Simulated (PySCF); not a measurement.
C$_{4}$H$_{3}$ClO: NMR shielding calculation

System: C$_{4}$H$_{3}$ClO.
Method: GIAO PBE0/pcSseg-1 NMR shielding, non-relativistic, gas phase (PySCF 2.14.0).

The geometry comes from this level: GFN2-xTB. Figures and captions count atoms from 1; the log counts them from 0 in places.

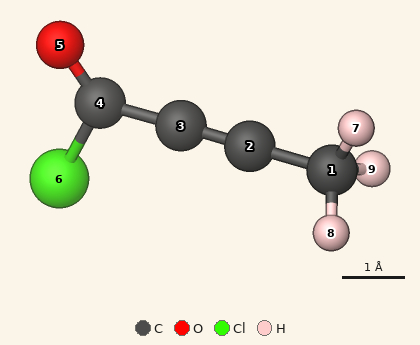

Fig. 1: The structure as given in the input (ball-and-stick view, seen at a tilt; atoms are numbered from 1 in the order of the input).

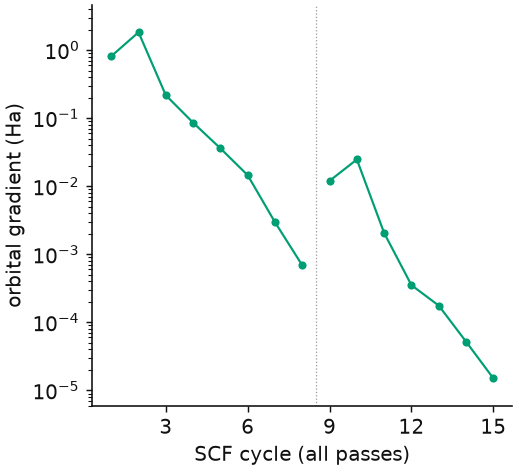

Fig. 2: Convergence of the self-consistent field: orbital gradient against the SCF cycle. The dotted line marks the change from a coarse to the final integration grid. The first 8 cycles use a coarse grid, the final grid takes over at cycle 9, and the field converges after 15 cycles in all.

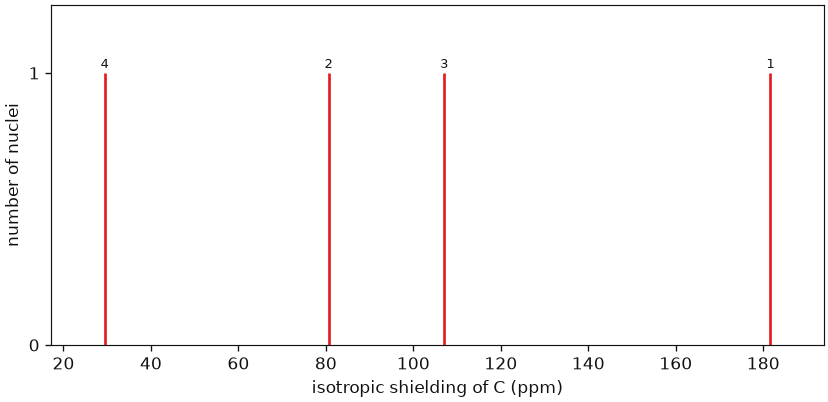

Fig. 3: Isotropic shieldings of the carbon nuclei in this fixed geometry, labelled by atom number; shielding grows to the right, so chemical shift grows to the left. The least shielded is C4 (29.4 ppm), the most shielded C1 (181.7 ppm).

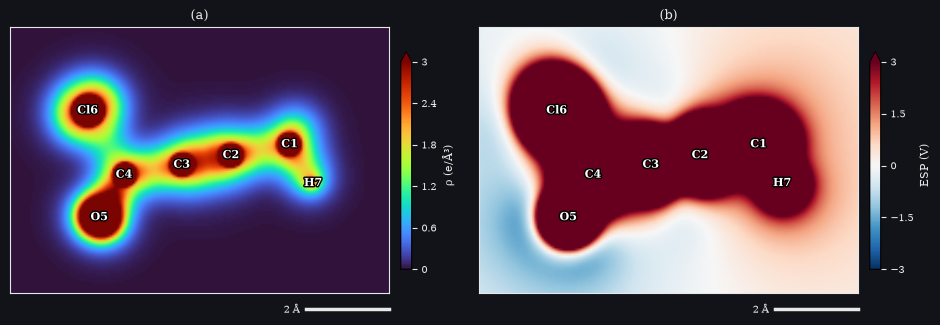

Fig. 4: (a) total electron density; (b) molecular electrostatic potential on the plane of atoms C2, C1 and H7. Atoms in the plane: C, O, Cl and H. C–O (1.19 Å): ρ is about 3.5 e/Å³ halfway. C–H (1.09 Å): ρ at the midpoint is about 2 e/Å³.

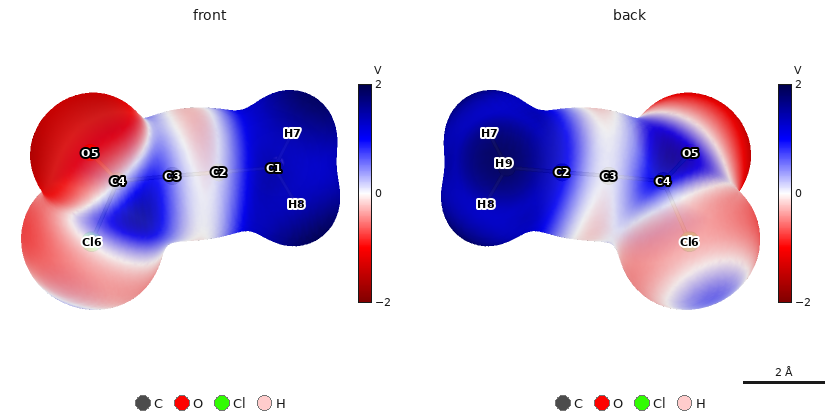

Fig. 5: The electrostatic potential painted on the density surface at 0.004 e/bohr³, seen at a tilt and from behind; red is negative and blue positive. A positive charge is drawn to the negative regions and a negative charge to the positive ones. Its dipole moment is 4.68 D.

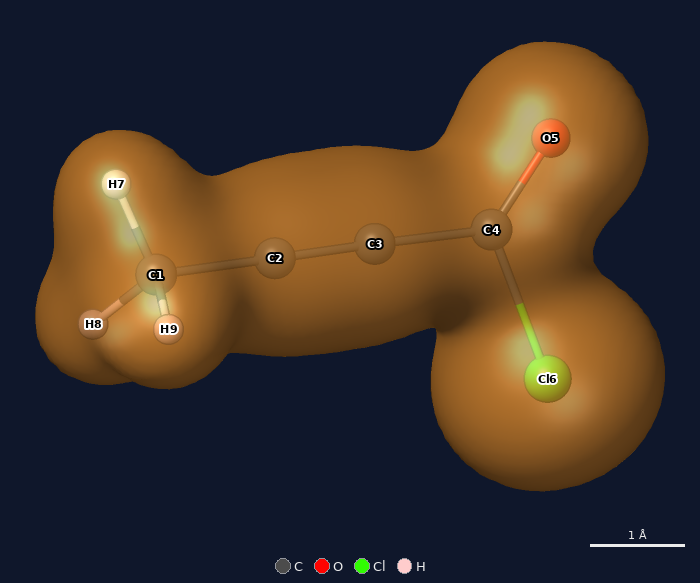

Fig. 6: Isosurface of the total electron density at 0.2 e/Å³ (orange), seen at an oblique angle. At this value the surface is in one piece. On the grid the lowest density along these lines, outside the cores, is 3 e/Å³ (C–O, 1.19 Å), 2.7 e/Å³ (C–C, 1.21 Å), 1.3 e/Å³ (C–Cl, 1.79 Å) and 1.9 e/Å³ (C–H, 1.09 Å).

These pictures come from the run below.

Input file
```
{"job": {"kind": "nmr", "xc": "PBE0", "basis": "pcSseg-1"}, "charge": 0, "multiplicity": 1}
C     -1.292372    -0.316060     1.304142
C     -0.284579     0.002876     0.332901
C      0.563925     0.278072    -0.478694
C      1.556425     0.573406    -1.437484
O      2.031701     1.615705    -1.742396
Cl     2.087848    -0.936624    -2.236830
H     -1.696861     0.595489     1.742284
H     -2.096426    -0.875817     0.827120
H     -0.856099    -0.931054     2.091017
```

The first line tells a small driver script what to run in PySCF; the rest is the geometry in Å.

Launched with:
```bash
OMP_NUM_THREADS=1 python <driver script> task.json out
```

What the program printed
```
coarse grid: 8920 points
cycle   1  E = -688.9493962461  dE =  1.021e+00  |g| = 8.118e-01  |ddm| = 3.409e+00
cycle   2  E = -688.4418433490  dE =  5.076e-01  |g| = 1.824e+00  |ddm| = 2.511e+00
cycle   3  E = -689.0705912801  dE = -6.287e-01  |g| = 2.166e-01  |ddm| = 1.831e+00
cycle   4  E = -689.0809672955  dE = -1.038e-02  |g| = 8.572e-02  |ddm| = 3.339e-01
cycle   5  E = -689.0823205249  dE = -1.353e-03  |g| = 3.599e-02  |ddm| = 1.044e-01
cycle   6  E = -689.0825926150  dE = -2.721e-04  |g| = 1.449e-02  |ddm| = 3.652e-02
cycle   7  E = -689.0826425522  dE = -4.994e-05  |g| = 2.957e-03  |ddm| = 1.116e-02
cycle   8  E = -689.0826447641  dE = -2.212e-06  |g| = 6.871e-04  |ddm| = 4.634e-03
final grid: 83904 points
cycle   9  E = -689.1286567105  dE = -3.999e-06  |g| = 1.199e-02  |ddm| = 5.144e-02
cycle  10  E = -689.1285668489  dE =  8.986e-05  |g| = 2.468e-02  |ddm| = 2.976e-02
cycle  11  E = -689.1286833136  dE = -1.165e-04  |g| = 2.051e-03  |ddm| = 2.159e-02
cycle  12  E = -689.1286842455  dE = -9.319e-07  |g| = 3.519e-04  |ddm| = 2.054e-03
cycle  13  E = -689.1286842616  dE = -1.610e-08  |g| = 1.762e-04  |ddm| = 4.676e-04
cycle  14  E = -689.1286842690  dE = -7.416e-09  |g| = 5.211e-05  |ddm| = 1.615e-04
cycle  15  E = -689.1286842696  dE = -6.180e-10  |g| = 1.505e-05  |ddm| = 5.404e-05
converged SCF energy = -689.1286842696

GIAO shielding tensors (ppm)
atom      isotropic    diamagn.    paramagn.     s11        s22        s33       span
  0 C      181.652     253.020     -71.369    173.018    176.114    195.823     22.805
  1 C       80.601     261.893    -181.292     -1.548     38.058    205.292    206.840
  2 C      107.025     256.174    -149.149     11.085     31.925    278.065    266.981
  3 C       29.406     248.994    -219.588    -75.268     68.209     95.278    170.546
  4 O     -257.429     396.423    -653.852   -638.277   -393.915    259.905    898.182
  5 Cl     400.089    1146.617    -746.528    -28.438    265.868    962.837    991.275
  6 H       29.359      27.909       1.450     24.265     27.486     36.327     12.062
  7 H       29.382      28.315       1.067     24.540     27.540     36.066     11.526
  8 H       29.382      28.166       1.216     24.597     27.483     36.066     11.469
```

Results in brief

- outcome: converged
- total energy: −689.128684 hartree
- HOMO: −8.33 eV
- LUMO: −2.12 eV
- dipole moment: 4.68 D
- isotropic shielding, C: 29.4 to 181.7 ppm
- isotropic shielding, O: −257.4 ppm
- isotropic shielding, Cl: 400.1 ppm
- isotropic shielding, H: 29.4 ppm
- hardware: 1 CPU thread, shared host
- wall time: 12 s
- peak memory: 0.57 GiB

Hardware: one thread of Arm Neoverse V1. The machine was shared with other jobs.
